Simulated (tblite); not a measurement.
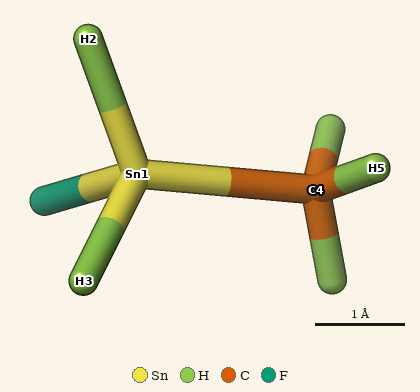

Figure 1. The structure (stick view, seen at a tilt; atoms are numbered from 1 in the order of the input). Sticks mark near contacts.

# Run report: CH₅FSn, calculation of the molecule and its ions

The run: calculation of the molecule and its ions of CH₅FSn. Method and program: GFN1-xTB, R-SCC (tblite 0.8.0).

The geometry was optimised with GFN1-xTB.

### Input (xtb_job.py)
```python
# GFN1-xTB vertical ionisation and attachment
import json
import numpy as np
from tblite.interface import Calculator
from tblite.interface import symbols_to_numbers

symbols = list(map(str, np.loadtxt("geom.xyz", skiprows=2, usecols=0, dtype=str, ndmin=1)))
numbers = np.array(symbols_to_numbers(symbols))
positions = np.loadtxt("geom.xyz", skiprows=2, usecols=(1, 2, 3), ndmin=2) / 0.52917721

def run(charge, uhf):
    calculator = Calculator("GFN1-xTB", numbers, positions, charge=charge, uhf=uhf)
    calculator.set("verbosity", 0)
    return calculator.singlepoint()

states = [[0, 0], [1, 1], [-1, 1]]  # charge, unpaired electrons
runs = [run(q, n) for q, n in states]
e = np.array([x.get('energy') for x in runs])
for (q, n), x in zip(states, e):
    print(f"charge {q:+d}, {n} unpaired: E = {x:.8f} Eh, relative {(x - e[0]) * 27.211386:.4f} eV")
ip, ea = (e[1] - e[0]) * 27.211386, (e[0] - e[2]) * 27.211386
print(f"vertical IP {ip:.4f} eV, vertical EA {ea:.4f} eV (differences of total energies, no empirical shift)")
print(f"chemical potential {-(ip + ea) / 2:.4f} eV, hardness {ip - ea:.4f} eV")
q0, qp, qm = (x.get("charges") for x in runs)
print("condensed Fukui functions   f-      f+")
for i, s in enumerate(symbols):
    print(f"{s:<2}{i + 1:<3} {qp[i] - q0[i]:24.4f} {q0[i] - qm[i]:7.4f}")
out = {k: np.asarray(runs[0].get(k)).tolist() for k in ("energy", "gradient", "charges", "dipole", "orbital-energies", "orbital-occupations")}
out.update(symbols=symbols, positions=(positions * 0.529177210903).tolist(), state_energies=e.tolist(), state_charges=[x.get("charges").tolist() for x in runs])
json.dump(out, open("results.json", "w"))
```

### File geom.xyz
```
8
SnH2MeF
Sn     0.569007    -0.656136     0.405175
H      0.474808    -0.932642     2.047296
H      2.076424    -0.963967    -0.238983
C     -0.548130     0.977854    -0.396384
H     -0.140857     1.907729    -0.019966
H     -1.584404     0.893692    -0.095460
H     -0.485966     0.971442    -1.476903
F     -0.360893    -2.197973    -0.224776
```

Launch command:
```bash
python xtb_job.py
```

### Log
```
charge +0, 0 unpaired: E = -12.43751311 Eh, relative 0.0000 eV
charge +1, 1 unpaired: E = -11.86166824 Eh, relative 15.6695 eV
charge -1, 1 unpaired: E = -12.54903418 Eh, relative -3.0346 eV
vertical IP 15.6695 eV, vertical EA 3.0346 eV (differences of total energies, no empirical shift)
chemical potential -9.3521 eV, hardness 12.6349 eV
condensed Fukui functions   f-      f+
Sn1                     0.2031  0.1812
H 2                     0.1383  0.1648
H 3                     0.1383  0.1653
C 4                     0.1474  0.0890
H 5                     0.0801  0.1228
H 6                     0.0782  0.0939
H 7                     0.0786  0.0954
F 8                     0.1361  0.0874
```

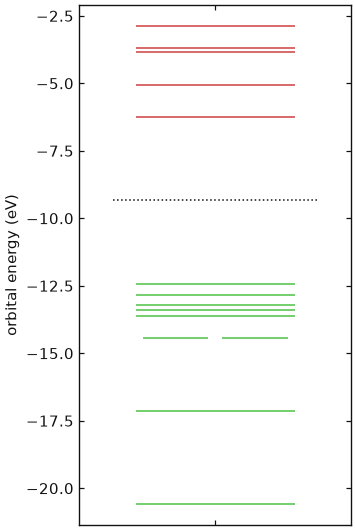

Figure 2. Orbital energies near the frontier; the dotted line parts filled from empty levels, and levels within 0.02 eV of each other stand side by side. Highest filled −12.42 eV, lowest empty −6.25 eV, 6.17 eV apart.

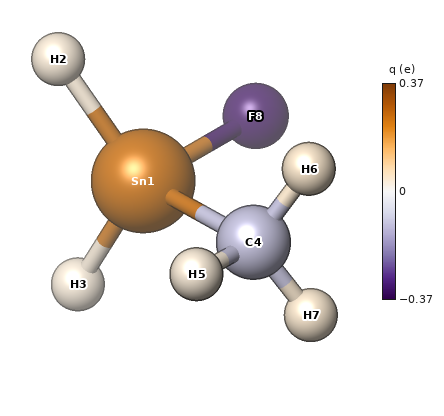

Figure 3. Mulliken charges, as the colour of each atom (ball-and-stick view, seen at a tilt; atoms are numbered from 1 in the order of the input). By element: Sn +0.26, H +0.03 to +0.05, C −0.11 and F −0.35 e.

### Results in brief

| quantity | value |
| --- | --- |
| outcome | converged |
| total energy | −12.437513 hartree |
| basis functions | 27 |
| largest force | 0.003 eV/Å |
| HOMO | −12.42 eV |
| LUMO | −6.25 eV |
| dipole moment | 4.52 D |
| hardware | 1 thread of Arm Neoverse N1, 16 GiB of memory available, shared host |
| peak memory | 0.11 GiB |

Cost: the tblite run behind this (8 atoms in its input) took 0.2 s (wall time) on one thread of Arm Neoverse N1. The machine was shared with other jobs.
